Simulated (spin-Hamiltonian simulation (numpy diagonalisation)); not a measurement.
# An O⁻ hole: what one parameter does to the EPR spectrum

Both are simulated powder spectra of a hole on one oxygen ion (O⁻) at 9.4 GHz, from spin Hamiltonians that differ in one respect. g along x went from 2.0289 to 1.9989.

For spectrum 1: spin S = 1/2; g = 2.0289, 2.0406 and 2.0033 along x, y and z; A⊥(¹⁷O) = 57.1 MHz and A∥(¹⁷O) = −271 MHz (enriched in ¹⁷O).

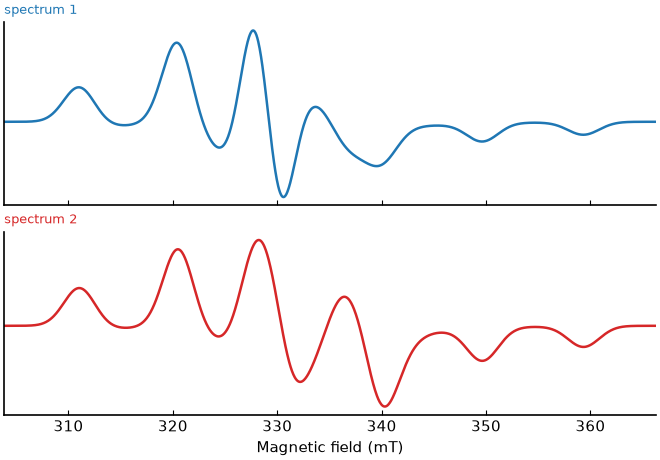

For crystallites with that axis along the field, this moves the resonance from 331.0 to 336.0 mT (hyperfine splitting left out). Signals of the other axes stay where they were.
